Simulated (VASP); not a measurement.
# Al on the Si site in a supercell of Si, part 5 of 6

Wanted: what Al on the Si site costs in Si and how the lattice relaxes round it.

VASP 6.6.1, plane waves and PAW; the level of theory is named at each step.

So far. Step 5 (Reference Al): The run ended after 2 ionic steps, 0.003 eV below its first step, once forces and stress met EDIFFG = -0.02. Step 5 (Reference Al): Energy at zero smearing: -4.09621 eV.

### Step 6. The defect cell, spin collinear, charge 0 (continued)

Level of this step: PBEsol, spin-polarised, with small moments to start from; plane waves and PAW (Al, Si) (VASP).

Parts of OUTCAR (step 6):

```text
   k-points           NKPTS =      8   k-points in BZ     NKDIM =      8   number of bands    NBANDS=    161

   NELECT =     255.0000    total number of electrons

 E-fermi :   5.6384

 spin component 1
 k-point     1 :       0.0000    0.0000    0.0000
  band No.  band energies     occupation
    ...
    121       4.5305      1.00000
    122       4.5309      1.00000
    123       4.9461      1.00000
    124       4.9484      1.00000
    125       4.9494      1.00000
    126       5.8159      0.00000
    127       5.8169      0.00000
    128       5.8170      0.00000
    129       6.3403      0.00000
    130       6.3406      0.00000
    ...

 k-point     2 :       0.5000    0.0000    0.0000
  band No.  band energies     occupation
    ...
    124       4.7736      1.00000
    125       4.9039      1.00000
    126       4.9041      1.00000
    127       5.1868      1.00000
    128       5.1881      1.00000
    129       6.2652      0.00000
    130       6.2665      0.00000
    131       7.1648      0.00000
    132       7.1849      0.00000
    133       7.5934      0.00000
    ...

  Total        1.4194649      1.3806048      1.3954944      0.0287026     -0.0276371     -0.0259699
  in kB        1.7670693      1.7186930      1.7372289      0.0357314     -0.0344050     -0.0323295
  external PRESSURE =       1.7409971 kB  Pullay stress =       0.0000000 kB

 POSITION                                       TOTAL-FORCE (eV/Angst)
 -----------------------------------------------------------------------------------
      5.43170     10.87297      0.00968         0.004476      0.005538     -0.008923
      8.16747      2.72912      0.00820        -0.006805     -0.005807      0.006318
      8.16750      0.01043      2.72846        -0.003902      0.004021     -0.003789
     10.87620      0.00020     10.87735         0.003263      0.002245      0.001044
      2.70736      2.73122     10.87001         0.007079     -0.008499     -0.004024
      5.43863      5.43944      0.00014        -0.003464      0.000336     -0.000284
      8.16478      8.15149     10.86612         0.000371      0.000943     -0.000737
      2.70285     10.87206      2.73429         0.008458     -0.007719     -0.011361
      5.45079      2.72786      2.72714        -0.000052     -0.002492     -0.002557
      8.15244      5.44180      2.71632         0.001557     -0.001155     -0.001497
      5.43860      0.00032      5.43918        -0.003080     -0.000093     -0.000968
      8.15337      2.71775      5.43935         0.001781     -0.001699      0.003678
      8.16521     10.86893      8.15019        -0.001743     -0.001713      0.001821
     10.87478      5.43929     10.87739        -0.000024     -0.000821      0.001253
      2.70643      8.14855      0.00905         0.004777      0.005016      0.006316
     10.87278      2.71965      2.71885         0.005531     -0.003410     -0.002202
      2.72262      5.43986      2.71801        -0.000493     -0.003652     -0.003415
      5.42438      8.15090      2.72807         0.002358     -0.000882      0.001467
     10.87509      0.00033      5.44231        -0.001892      0.002368     -0.003348
      2.72324      2.71797      5.43976        -0.002962     -0.001393     -0.003703
      5.43848      5.43791      5.44017        -0.000554      0.000700     -0.000684
      8.15354      8.16128      5.43715         0.000644      0.001067     -0.001355
      2.71047      0.01122      8.15117         0.002623      0.003868      0.002354
      5.42579      2.72631      8.15271         0.000790      0.000827      0.000827
[...]
-----------------------------------------------------------------------------------
    total drift:                                0.007411     -0.018981      0.007933

  FREE ENERGIE OF THE ION-ELECTRON SYSTEM (eV)
  ---------------------------------------------------
  free  energy   TOTEN  =      -364.9366692419 eV

  energy  without entropy=     -364.9234199176  energy(sigma->0) =     -364.93004458

 magnetization (x)
# of ion       s       p       d       tot
------------------------------------------
    1       -0.000  -0.000   0.000  -0.000
    2        0.000   0.000   0.000   0.000
    3        0.000   0.000   0.000   0.000
    4        0.000   0.000   0.000   0.000
    5        0.000  -0.000   0.000   0.000
    6        0.000  -0.000   0.000  -0.000
    7        0.000  -0.000   0.000   0.000
    8        0.000  -0.000   0.000  -0.000
    9        0.000   0.000   0.000   0.000
   10        0.000  -0.000   0.000   0.000
   11        0.000  -0.000   0.000  -0.000
   12        0.000  -0.000   0.000  -0.000
   13        0.000  -0.000   0.000   0.000
   14        0.000  -0.000   0.000  -0.000
   15        0.000  -0.000   0.000   0.000
   16        0.000  -0.000   0.000  -0.000
   17        0.000  -0.000   0.000   0.000
   18        0.000   0.000   0.000   0.000
   19        0.000  -0.000   0.000  -0.000
   20        0.000  -0.000   0.000   0.000
   21        0.000  -0.000   0.000  -0.000
   22        0.000  -0.000   0.000   0.000
   23        0.000   0.000   0.000   0.000
[...]
--------------------------------------------------
tot          0.000  -0.000   0.000  -0.000

[... 4 parts as in an earlier step ...]

[... 14 further parts left out ...]
```

Relaxation path:

```csv
step,energy less that of the first step (eV),largest force (eV/Å)
1,0.0000,1.3452
2,-0.1828,0.4832
3,-0.2048,0.3335
4,-0.2239,0.1392
5,-0.2285,0.1098
6,-0.2325,0.0700
7,-0.2335,0.0546
8,-0.2347,0.0359
9,-0.2350,0.0367
10,-0.2355,0.0171
```

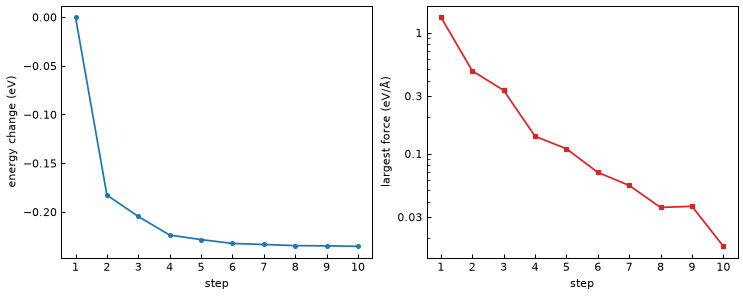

Energy and largest force along the relaxation.

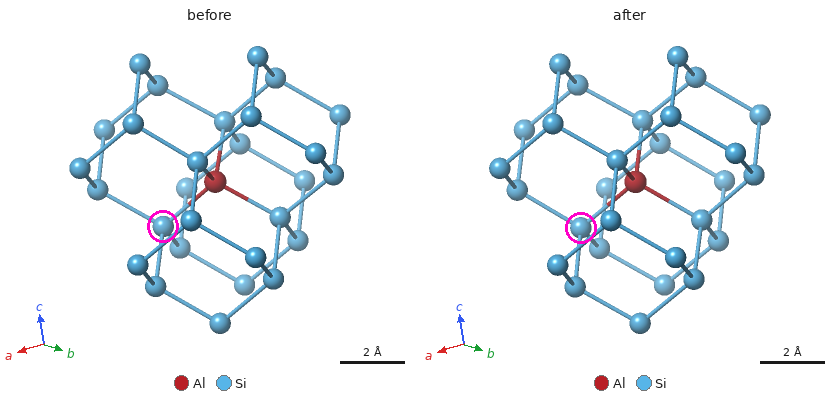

Before and after: the atoms that start within 5 Å of the centre. Si63, which moves most, is ringed if it is among them.

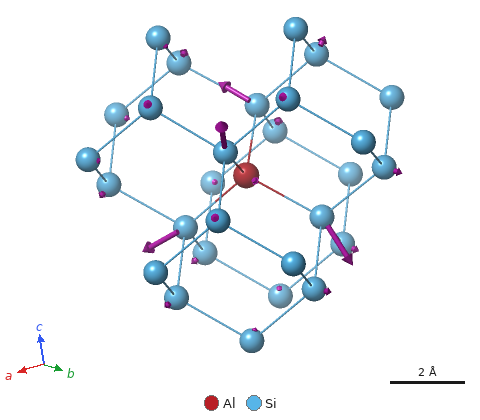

Displacements in the relaxation near the centre, exaggerated; the longest in the cell stands for 0.10 Å.

The atoms that moved most (Å):

```
atom      dx      dy      dz  length
Si63   0.046  -0.072  -0.044   0.096
Si33   0.032   0.052   0.073   0.095
Si55  -0.021   0.042  -0.083   0.095
Si47   0.023  -0.073   0.032   0.083
 Si8  -0.017  -0.005   0.015   0.023
Si15  -0.013  -0.010   0.009   0.018
 Si5  -0.012   0.012  -0.007   0.018
Si18  -0.014  -0.007   0.009   0.018
```

This step gave:

| Property | Result |
| --- | --- |
| electronic cycles | 60 |
| electrons | 255 |
| free energy (TOTEN) | -364.9367 eV |
| energy at zero smearing | -364.9300 eV |
| Fermi energy | 5.638 eV |

The spin moment in the PAW sphere vanishes on all atoms.

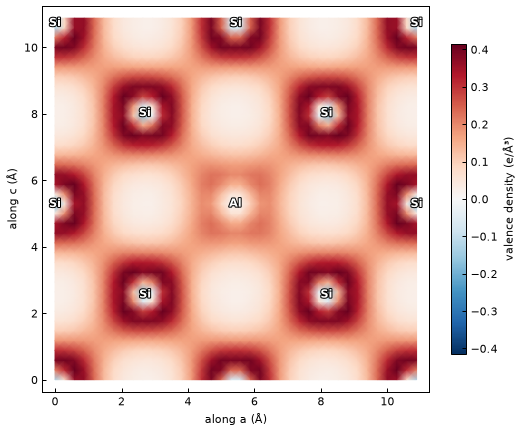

Valence density in the ac plane at fractional y = 0.000, through the centre, with atoms of Al and Si within 0.45 Å of it. It is the smooth field of the valence electrons, not physical close to the nuclei.

The run ended after 10 ionic steps, 0.235 eV below its first step, once the forces on the free atoms met EDIFFG = -0.03.

The 4 first neighbours (Si) lie 2.36 Å from the site in the perfect crystal and 2.42 Å on average after the relaxation (+2.6 %).

Levels at the Fermi energy are partly filled: the carrier is shared among close levels or spread over a band.

Measured cost of this study's runs, whether or not they are used above (VASP), all on 8 MPI ranks of AMD EPYC 7R43 (Zen 3), shared host:

| run | level | formula | atoms | charge | k-mesh | cutoff | wall time |
| --- | --- | --- | --- | --- | --- | --- | --- |
| cell relaxation | PBEsol | Si | 2 | 0 | 6×6×6 | 350 eV | 7 s |
| DFPT phonons and dielectric response | PBEsol | Si | 2 | 0 | 7×7×7 | 300 eV | 56 s |
| SCF | PBEsol | Si | 64 | 0 | 2×2×2 | 300 eV | 2.2 min |
| cell relaxation | PBEsol | Al | 1 | 0 | 11×11×11 | 300 eV | 2.8 s |
| relaxation of atoms | PBEsol, spin-polarised | AlSi63 | 64 | 0 | 2×2×2 | 300 eV | 39 min |
| relaxation of atoms | PBEsol | AlSi63 | 64 | -1 | 2×2×2 | 300 eV | 17 min |

[end of part 5 of 6]

[Lines on the potential files, build, host, timing and source positions are cut from VASP's logs without a mark.]

[Logs are printed without paths, hosts, clocks, repeated set-up lines and the standing remarks that a program may print on its own settings, such as how far it seeks lower states.]

[Hosts, paths, dates, database ids (printed as entryN), source tags and the programs' standing remarks are cut or masked in the printed files.]

[Runs that stopped without an error message from VASP are left out.]

[In band tables of VASP the shares of atoms and orbitals are scaled to a sum of 1 inside the atoms' spheres.]
